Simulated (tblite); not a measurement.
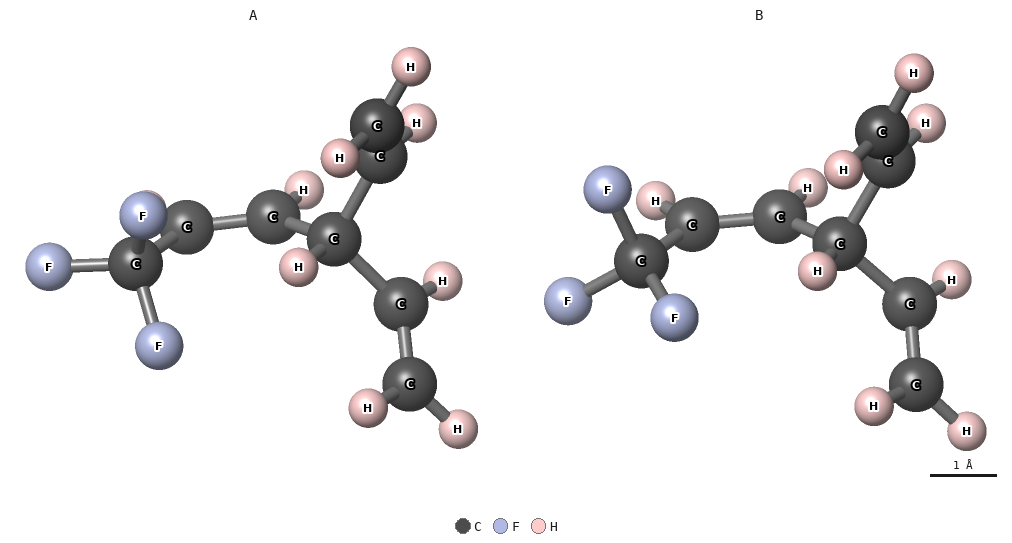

Two geometries of C₈H₉F₃, drawn at one scale. One is the start of a relaxation, the other its converged end. The picture is a ball-and-stick view, seen at a tilt.

Method: GFN2-xTB geometry optimisation, gas phase (tblite). 

Which of the two is the end point?

Answer. Structure A is the relaxed one. Over 88 geometry steps the energy falls by 0.552 eV. An F atom moves most after the best rigid fit: 0.82 Å. Largest moves by element: F 0.82 Å, H 0.21 Å, C 0.13 Å. Among the contacts that change: C–F 1.397 → 1.341 Å, C–C 1.456 → 1.497 Å, C–H 1.113 → 1.077 Å, C–C 1.349 → 1.318 Å. Bond angles that change, for instance: C–C–H 122.3° → 111.3°, C–C–F 122.8° → 113.4°, C–C–H 124.4° → 115.3°. Groups turn about C–C by about 35°. The run took 0.92 s on 2 threads of Intel(R) Xeon(R) Platinum 8259CL CPU @ 2.50GHz, with other jobs on the host.
